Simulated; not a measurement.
System: CH2ClNSi (SMILES N#C[SiH2]Cl).

The calculation's input:

```
crystal:
  periodic: [false, false, false]
  atoms:
    - { symbol: "N", position_ang: [0.7669, -2.2989, 0.9091] }
    - { symbol: C, position_ang: [0.4119, -1.2092, 0.4938] }
    - { symbol: Si, position_ang: [-0.0831, 0.4915, -0.1596] }
    - { symbol: Cl, position_ang: [-1.8301, 0.4567, -1.0299] }
    - { symbol: H, position_ang: [0.8999, 0.9758, -1.2] }
    - { symbol: H, position_ang: [-0.1235, 1.5201, 0.9404] }
basis:
  gaussian: { orbitals: def2-SVP }
hamiltonian:
  xc: pbe
  dispersion: d4
relax:
  f_tol: 0.02
  max_steps: 40
output:
  orbitals: {}
```

Launched as:

```sh
dft run input.yaml --threads 1 --pin off --max-ram 2048MiB --backend cpu --events-out ev --progress --plain --runs-dir out
```

The fields are those of the relaxed geometry.

These are results of an electronic-structure code, RKS PBE-D4/def2-SVP, not measurements.

**What will maps of the electron density and electron localisation function show?**

C–N (1.17 Å): ρ at the midpoint is about 3.4 e/Å³; the ELF peaks at about 0.85 between the atoms (a short, multiple covalent bond).
C–Si (1.86 Å): ρ is about 0.9 e/Å³ halfway; the ELF peaks at about 1 between the atoms, as expected for localised, covalent bonding.
Si–Cl (2.07 Å): ρ at the midpoint is about 0.84 e/Å³; the ELF peaks at about 0.90 between the atoms (a shared but strongly polarised pair).

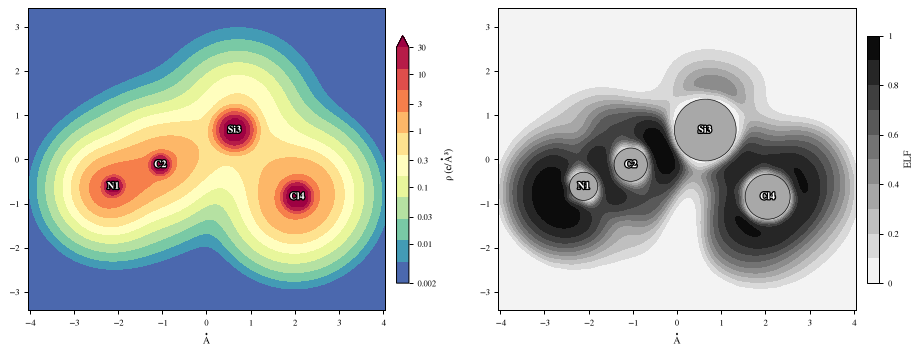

Computed electron density and electron localisation function on the plane of atoms C2, Si3 and Cl4, in this order. Grey discs cover the atomic cores in the ELF map. 

Time and hardware: the PBE-D4/def2-SVP relaxation behind this (6 atoms in its input) took 33 s (wall time) on one thread (processor not recorded). The program was a development build.
